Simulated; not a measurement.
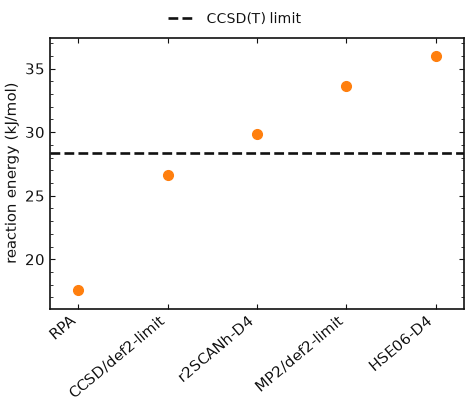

Electronic reaction energy of GeSiH₆Se ([SiH3][Se][GeH3]) + SiH₄O₂ (O[SiH2]O) → GeSiH₆O₂ (O[SiH2][O][GeH3]) + SiH₄Se ([SiH3][SeH]) (SMILES in brackets) at several levels (functionals in def2-TZVPP unless a basis is named), isolated molecules at PBE0-D4 triple-zeta geometries, minima by their frequencies, no zero-point or thermal terms. The line is frozen-core CCSD(T) at the basis limit (MP2 extrapolated from triple and quadruple zeta, plus CCSD(T) less MP2 in a smaller set). RPA holds a correlation term that converges slowly with the basis, so part of the distance to the limit is basis error. The limit lies 5.3 kJ/mol from CCSD(T)/def2-TZVPP, so the line itself is uncertain by a part of that.

### Which level comes closest to the line (CCSD(T) limit), and which misses most?

Closest r2SCANh-D4 (29.8 kJ/mol), against 28.4 kJ/mol; farthest RPA (17.6 kJ/mol).

### What range do the values span, the line included?

From 17.6 kJ/mol (RPA) to 36.0 kJ/mol (HSE06-D4).

Known limits of this run: no scalar relativity up to krypton; outer-core shells are correlated without core-valence functions, which makes the correlated values less sure; one conformer of each flexible molecule.
